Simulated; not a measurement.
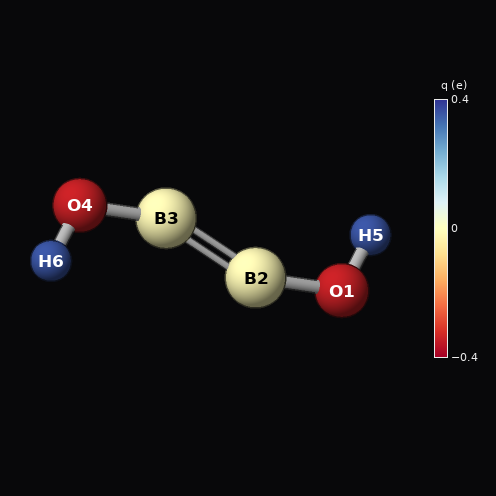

Atoms are coloured by their Mulliken charges. Computed geometry: PBE0-D4/def2-TZVP optimisation. No frequency run is at hand to confirm it as a minimum. Level of theory: RKS PBE0-D4/def2-TZVP.

Give the Mulliken charges atom by atom.

| atom | value (e) |
| --- | --- |
| O1 | −0.34 |
| B2 | −0.02 |
| B3 | −0.02 |
| O4 | −0.34 |
| H5 | 0.36 |
| H6 | 0.36 |

Mulliken values depend strongly on the basis set and can even reverse the polarity of a bond.

Time and hardware: the PBE0-D4/def2-TZVP relaxation behind this (6 atoms in its input) took 21 s (wall time) on 2 threads of Arm Neoverse V1. The host was shared, and the program was a development build.
